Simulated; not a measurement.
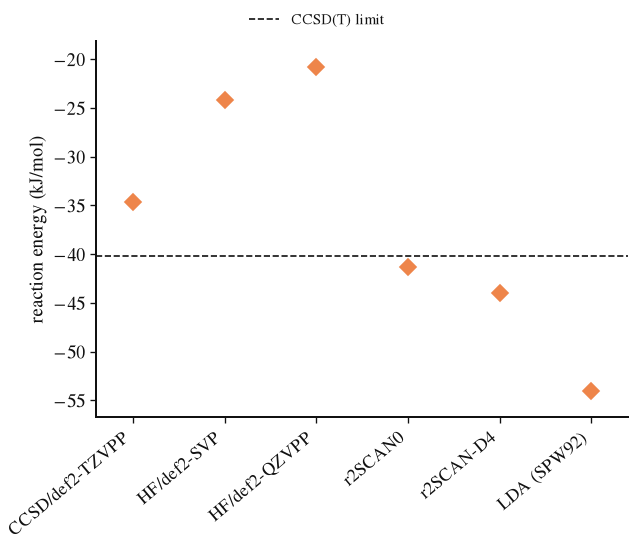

Electronic reaction energy of C₂H₇AlO ([CH3][Al]([CH3])[OH]) + PH₃ (P) → C₂H₁₀AlOP ([CH3][Al-]([CH3])([OH])[PH3+]) (SMILES in brackets) at several levels (functionals in def2-TZVPP unless a basis is named), isolated molecules at PBE0-D4 triple-zeta geometries, minima by their frequencies, no zero-point or thermal terms. The line is frozen-core CCSD(T) at the basis limit (MP2 extrapolated from triple and quadruple zeta, plus CCSD(T) less MP2 in a smaller set). No dispersion term is added to r2SCAN0. The distance of CCSD/def2-TZVPP and HF/def2-SVP to the limit includes basis error.

### Which level comes closest to the line (CCSD(T) limit), and which misses most?

Closest r2SCAN0 (−41.4 kJ/mol), against −40.2 kJ/mol; farthest HF/def2-QZVPP (−20.8 kJ/mol).

### What do zero-point energy and temperature add?

Zero-point change 6.4 kJ/mol; at 298.15 K and 1 bar the CCSD(T) limit plus thermal terms gives an enthalpy of reaction of −34.4 and a free energy of 8.3 kJ/mol (harmonic PBE0-D4 modes, ideal gas).
